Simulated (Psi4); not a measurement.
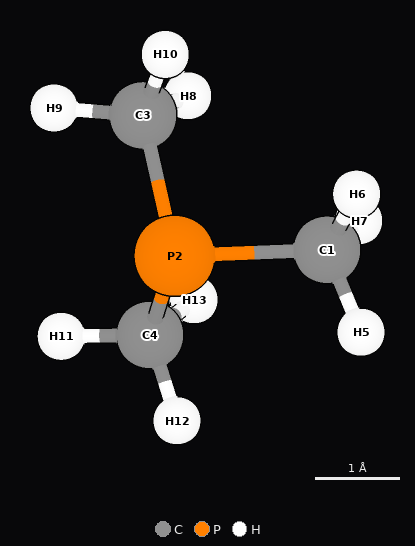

Fig. 1: The input geometry (ball-and-stick view, seen at a tilt; atoms are numbered from 1 in the order of the input).

# Run report: C3H9P (charge −1), single-point calculation (part 1 of 2)

System: C3H9P, charge −1, multiplicity 2.
Method: CCSD(T)/6-31G, UHF (Psi4 1.11).

The geometry is that of the parent species in another charge or spin state. The geometry comes from this level: PBE0-D4/def2-TZVP.

## Input (job.dat)
```
memory 1.6 GB

molecule mol {
  -1 2
  C     -0.507790     1.424650    -0.580040
  P      0.643680    -0.007310    -0.657580
  C      1.189840    -0.047290     1.098130
  C     -0.581430    -1.378500    -0.620880
  H     -1.049120     1.509250    -1.524840
  H      0.063540     2.345260    -0.442500
  H     -1.231580     1.332100     0.235540
  H      0.346870    -0.034330     1.795870
  H      1.781570    -0.947920     1.275770
  H      1.829630     0.814300     1.301040
  H     -0.059240    -2.331710    -0.513300
  H     -1.127530    -1.405300    -1.566340
  H     -1.298440    -1.273200     0.199130
  units angstrom
  symmetry c1
}

set basis 6-31G
set reference uhf
set puream true
set scf_type pk
set num_frozen_docc 8
set maxiter 100

e_tot, wfn = energy("ccsd(t)", return_wfn=True)
```

Machine: 1 thread of AMD EPYC (Zen 5), 16 GiB of memory available, shared host.

Launch command:
```bash
psi4 job.dat job.out -n 1
```

## Log
```
Psi4 1.11 release

   => Loading Basis Set <=

    Name: 6-31G
    Role: ORBITAL
    Keyword: BASIS

         ---------------------------------------------------------
                                   SCF
                              UHF Reference
                        1 Threads,   1525 MiB Core
         ---------------------------------------------------------

  ==> Geometry <==

    Molecular point group: c1
    Full point group: C1

    Geometry (in Angstrom), charge = -1, multiplicity = 2:

       Center              X                  Y                   Z               Mass
    ------------   -----------------  -----------------  -----------------  -----------------
         C           -0.775982845224     1.427695362005    -0.306056054112    12.000000000000
         P            0.375487154776    -0.004264637995    -0.383596054112    30.973761998420
         C            0.921647154776    -0.044244637995     1.372113945888    12.000000000000
         C           -0.849622845224    -1.375454637995    -0.346896054112    12.000000000000
         H           -1.317312845224     1.512295362005    -1.250856054112     1.007825032230
         H           -0.204652845224     2.348305362005    -0.168516054112     1.007825032230
         H           -1.499772845224     1.335145362005     0.509523945888     1.007825032230
         H            0.078677154776    -0.031284637995     2.069853945888     1.007825032230
         H            1.513377154776    -0.944874637995     1.549753945888     1.007825032230
         H            1.561437154776     0.817345362005     1.575023945888     1.007825032230
         H           -0.327432845224    -2.328664637995    -0.239316054112     1.007825032230
         H           -1.395722845224    -1.402254637995    -1.292356054112     1.007825032230
         H           -1.566632845224    -1.270154637995     0.473113945888     1.007825032230

  Running in c1 symmetry.

  Rotational constants: A =      0.19464  B =      0.19463  C =      0.12488 [cm^-1]
  Rotational constants: A =   5835.16552  B =   5834.97365  C =   3743.83666 [MHz]
  Nuclear repulsion =  177.948672433602866

  Charge       = -1
  Multiplicity = 2
  Electrons    = 43
  Nalpha       = 22
  Nbeta        = 21

  ==> Algorithm <==

  SCF Algorithm Type is PK.
  DIIS enabled.
  MOM disabled.
  Fractional occupation disabled.
  Guess Type is SAD.
  Energy threshold   = 1.00e-08
  Density threshold  = 1.00e-08
  Integral threshold = 1.00e-12

  ==> Primary Basis <==

  Basis Set: 6-31G
    Blend: 6-31G
    Number of shells: 40
    Number of basis functions: 58
    Number of Cartesian functions: 58
    Spherical Harmonics?: true
    Max angular momentum: 1

  ==> Integral Setup <==

  Using in-core PK algorithm.
   Calculation information:
      Number of atoms:                  13
      Number of AO shells:              40
      Number of primitives:            104
      Number of atomic orbitals:        58
      Number of basis functions:        58

      Integral cutoff                 1.00e-12
      Number of threads:                 1

  Performing in-core PK
  Using 2929232 doubles for integral storage.
  We computed 320557 shell quartets total.
  Whereas there are 336610 unique shell quartets.

  ==> DiskJK: Disk-Based J/K Matrices <==

    J tasked:                  Yes
    K tasked:                  Yes
    wK tasked:                  No
    Memory [MiB]:             1144
    Schwarz Cutoff:          1E-12

  Minimum eigenvalue in the overlap matrix is 3.9888225713E-03.
  Reciprocal condition number of the overlap matrix is 7.6948174579E-04.
    Using symmetric orthogonalization.

  ==> Pre-Iterations <==

  SCF Guess: Superposition of Atomic Densities via on-the-fly atomic UHF (no occupation information).

   -------------------------
    Irrep   Nso     Nmo
   -------------------------
     A         58      58
   -------------------------
    Total      58      58
   -------------------------

  ==> Iterations <==

                        Total Energy        Delta E     RMS |[F,P]|

   @UHF iter SAD:  -458.75787388574753   -4.58758e+02   0.00000e+00
   @UHF iter   1:  -459.11667201318670   -3.58798e-01   8.49065e-03 DIIS/ADIIS
   @UHF iter   2:  -459.25989391923957   -1.43222e-01   3.77362e-03 DIIS/ADIIS
   @UHF iter   3:  -459.28658569693522   -2.66918e-02   5.39231e-04 DIIS/ADIIS
   @UHF iter   4:  -459.28807153044960   -1.48583e-03   1.32896e-04 DIIS/ADIIS
   @UHF iter   5:  -459.28819763065781   -1.26100e-04   6.33138e-05 DIIS
   @UHF iter   6:  -459.28825152220730   -5.38915e-05   3.40362e-05 DIIS
   @UHF iter   7:  -459.28827485176885   -2.33296e-05   1.32710e-05 DIIS
   @UHF iter   8:  -459.28827739845406   -2.54669e-06   5.91511e-06 DIIS
   @UHF iter   9:  -459.28827777894475   -3.80491e-07   2.59294e-06 DIIS
   @UHF iter  10:  -459.28827784486663   -6.59219e-08   9.89566e-07 DIIS
   @UHF iter  11:  -459.28827785470929   -9.84267e-09   3.34298e-07 DIIS
   @UHF iter  12:  -459.28827785577994   -1.07065e-09   1.30280e-07 DIIS
   @UHF iter  13:  -459.28827785594359   -1.63652e-10   5.48885e-08 DIIS
   @UHF iter  14:  -459.28827785596570   -2.21121e-11   2.05855e-08 DIIS
   @UHF iter  15:  -459.28827785596957   -3.86535e-12   1.05601e-08 DIIS
   @UHF iter  16:  -459.28827785597122   -1.64846e-12   7.10393e-09 DIIS
  Energy and wave function converged.

  ==> Post-Iterations <==

   @Spin Contamination Metric:   8.000333690E-03
   @S^2 Expected:                7.500000000E-01
   @S^2 Observed:                7.580003337E-01
   @S   Expected:                5.000000000E-01
   @S   Observed:                5.000000000E-01

    Orbital Energies [Eh]
    ---------------------

    Alpha Occupied:

       1A    -79.708529     2A    -11.034491     3A    -11.011869
       4A    -11.010996     5A     -7.260430     6A     -5.157006
       7A     -5.154483     8A     -5.150319     9A     -0.832464
      10A     -0.749812    11A     -0.745353    12A     -0.517499
      13A     -0.406087    14A     -0.394490    15A     -0.384347
      16A     -0.360570    17A     -0.354165    18A     -0.344088
      19A     -0.255406    20A     -0.252050    21A     -0.118679
      22A      0.164949

    Alpha Virtual:

      23A      0.387594    24A      0.397167    25A      0.438660
      26A      0.455066    27A      0.460809    28A      0.491967
      29A      0.492865    30A      0.519650    31A      0.522682
      32A      0.527752    33A      0.527830    34A      0.742334
      35A      0.764313    36A      0.772995    37A      0.875254
      38A      0.877843    39A      0.909790    40A      1.007475
      41A      1.050493    42A      1.072040    43A      1.074565
      44A      1.175861    45A      1.179798    46A      1.284821
      47A      1.365568    48A      1.385972    49A      1.392118
      50A      1.397652    51A      1.399244    52A      1.442121
      53A      1.442245    54A      1.448098    55A      1.455485
      56A      1.735902    57A      1.738021    58A      1.761995

    Beta Occupied:

       1A    -79.707299     2A    -11.034811     3A    -11.005057
       4A    -11.003905     5A     -7.259249     6A     -5.154057
       7A     -5.151439     8A     -5.148233     9A     -0.821108
      10A     -0.743979    11A     -0.730625    12A     -0.506891
      13A     -0.401451    14A     -0.385677    15A     -0.378063
      16A     -0.357317    17A     -0.345662    18A     -0.337378
      19A     -0.244568    20A     -0.227488    21A     -0.085884

    Beta Virtual:

      22A      0.394076    23A      0.410467    24A      0.434004
      25A      0.444548    26A      0.461304    27A      0.467009
      28A      0.495478    29A      0.505955    30A      0.530660
      31A      0.533198    32A      0.540963    33A      0.546156
      34A      0.748663    35A      0.778336    36A      0.796240
      37A      0.883195    38A      0.885131    39A      0.915034
      40A      1.025417    41A      1.057476    42A      1.083141
      43A      1.095406    44A      1.178925    45A      1.186266
      46A      1.289398    47A      1.370023    48A      1.388958
      49A      1.395700    50A      1.401663    51A      1.402831
      52A      1.445260    53A      1.446090    54A      1.450209
      55A      1.459812    56A      1.742693    57A      1.750419
      58A      1.770504

    Final Occupation by Irrep:
              A
    DOCC [    21 ]
    SOCC [     1 ]
    NA   [    22 ]
    NB   [    21 ]

  @UHF Final Energy:  -459.28827785597122

   => Energetics <=

    Nuclear Repulsion Energy =            177.9486724336028658
    One-Electron Energy =                -992.4055765514340237
    Two-Electron Energy =                 355.1686262618599699
    Total Energy =                       -459.2882778559712165

  UHF NO Occupations:
  HONO-2 :   20  A 1.9993559
  HONO-1 :   21  A 1.9974207
  HONO-0 :   22  A 1.0000000
  LUNO+0 :   23  A 0.0025793
  LUNO+1 :   24  A 0.0006441
  LUNO+2 :   25  A 0.0004497
  LUNO+3 :   26  A 0.0000880

Computation Completed

Properties will be evaluated at   0.000000,   0.000000,   0.000000 [a0]

Properties computed using the SCF density matrix

 Multipole Moments:

 ------------------------------------------------------------------------------------
     Multipole            Electronic (a.u.)      Nuclear  (a.u.)        Total (a.u.)
 ------------------------------------------------------------------------------------

 L = 1.  Multiply by 2.5417464519 to convert [e a0] to [Debye]
 Dipole X            :          2.4098668           -3.3060371           -0.8961703
 Dipole Y            :          0.1057063            0.0375398            0.1432461
 Dipole Z            :         -2.5556325            3.3774238            0.8217914
 Magnitude           :                                                    1.2243291

 ------------------------------------------------------------------------------------

	total time  =          1 seconds =       0.02 minutes
 MINTS: Wrapper to libmints.

   Calculation information:
      Number of threads:                 1
      Number of atoms:                  13
      Number of AO shells:              40
      Number of SO shells:              40
      Number of primitives:            104
      Number of atomic orbitals:        58
      Number of basis functions:        58

      Number of irreps:                  1
      Integral cutoff                 1.00e-12
      Number of functions per irrep: [  58 ]

 OEINTS: Overlap, kinetic, potential, dipole, and quadrupole integrals
         stored in file 35.

      Computing two-electron integrals...done
      Computed 1424050 non-zero two-electron integrals.
        Stored in file 33.

	Wfn Parameters:
	--------------------
	Wavefunction         = CCSD_T
	Number of irreps     = 1
	Number of MOs        = 58
	Number of active MOs = 50
	AO-Basis             = NONE
	Semicanonical        = false
	Reference            = UHF
	Print Level          = 1
```

Timing: the Psi4 run behind this (13 atoms in its input) took 23 s of wall time on one thread of AMD EPYC 9R45 (Zen 5). The machine was shared, so the time is rough.
